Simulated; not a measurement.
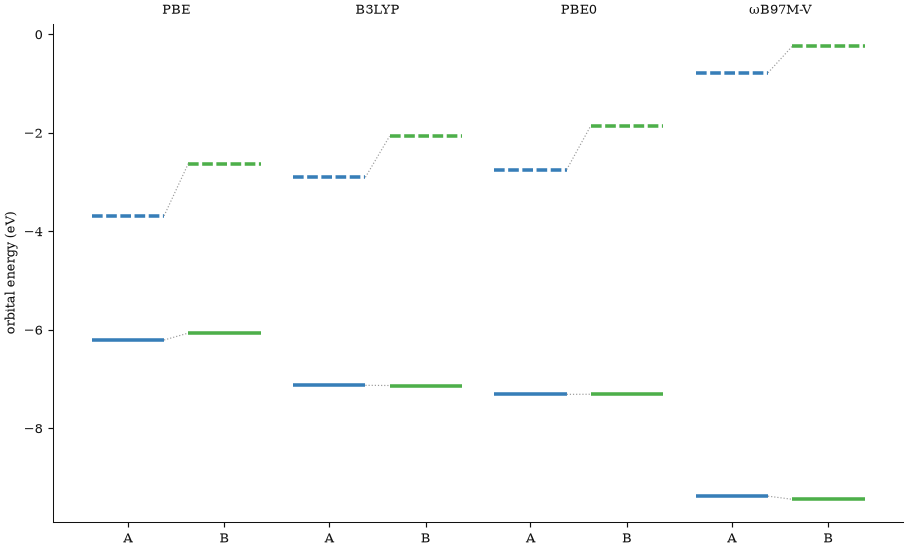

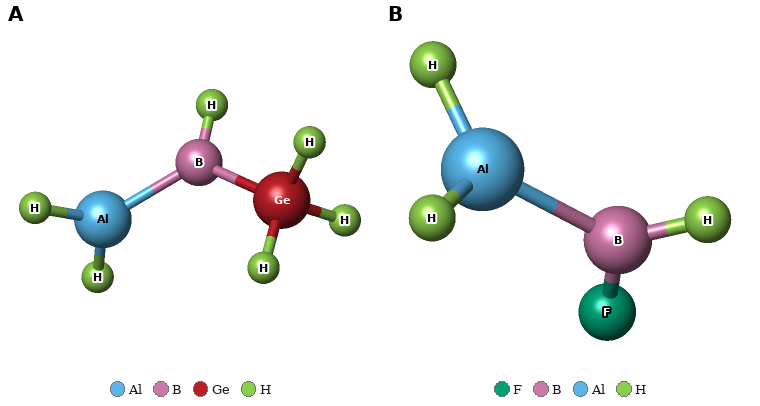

One change: A, AlBGeH₆ (SMILES [AlH2][BH][GeH3]), becomes B, AlBH₃F (SMILES F[BH][AlH2]). GeH₃ on B is replaced by F. HOMO (solid) and LUMO (dashed) computed in def2-TZVPP at PBE0-D4/def2-TZVP geometries, both minima by their frequencies, gas phase.

What does the change do to HOMO and LUMO?

Answer. PBE: the HOMO rises by 0.14 eV, the LUMO rises by 1.06 eV, and the separation goes from 2.52 to 3.44 eV. B3LYP: the HOMO hardly moves, the LUMO rises by 0.83 eV, and the separation goes from 4.22 to 5.06 eV. PBE0: the HOMO hardly moves, the LUMO rises by 0.89 eV, and the separation goes from 4.56 to 5.46 eV. ωB97M-V: the HOMO falls by 0.06 eV, the LUMO rises by 0.54 eV, and the separation goes from 8.60 to 9.20 eV.

Do the functionals agree on the effect?

Answer. Not on every direction; the HOMO shift lies between −0.06 and 0.14 eV and the LUMO shift between 0.54 and 1.06 eV, while the separations themselves differ by up to 6.1 eV between functionals.
